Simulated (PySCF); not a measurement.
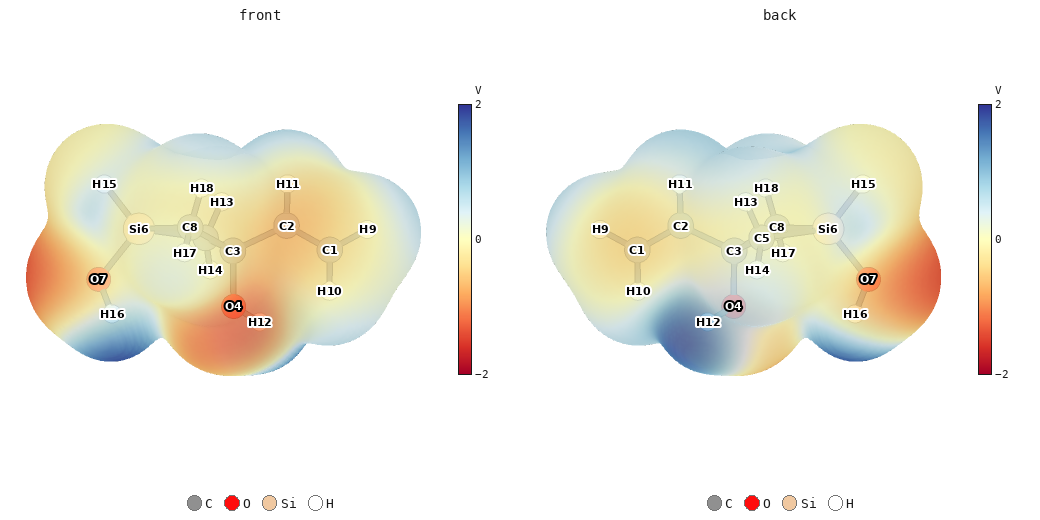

Figure 1: C5H10O2Si. The electrostatic potential painted on the density surface at 0.001 e/bohr³, seen from the front and from behind; the colour scale runs from red (negative) to blue (positive).

Geometry: GFN2-xTB.

These are results of PySCF 2.14.0, PBE0/pcSseg-1, SCF density, gas phase, non-relativistic, not measurements.

```xyz
18

C    -2.7824   -0.1888   -0.3225
C    -1.6358    0.1832    0.2179
C    -0.2801   -0.0910   -0.3543
O    -0.3154   -0.9429   -1.4842
C     0.7413   -0.6278    0.6901
Si    2.1003    0.4897   -0.0620
O     3.1126   -0.2092   -1.1215
C     0.4778    1.1908   -0.7867
H    -3.7289    0.0441    0.1345
H    -2.8233   -0.7258   -1.2566
H    -1.6168    0.7438    1.1435
H    -0.7708   -1.7539   -1.2327
H     0.4472   -0.3608    1.7023
H     0.8490   -1.7109    0.6523
H     2.9818    1.2814    0.7741
H     2.7532   -0.7383   -1.8322
H     0.3978    1.3550   -1.8580
H     0.0838    2.0677   -0.2805
```

Describe the electrostatic potential map.

Answer. The most negative region (about −1.3 V) lies over O7, the most positive (about +1.8 V) over H12 and H16. O7 is a likely acceptor of a hydrogen bond.

What dipole moment does the calculation give?

Answer. Its dipole moment is 1.70 D.

Time and hardware: the PBE0/pcSseg-1 NMR shielding run behind this (18 atoms in its input) took 2 min of wall time on one thread of Intel Xeon at 2.5 GHz, with a peak memory of 0.86 GiB. The host was shared with other jobs.
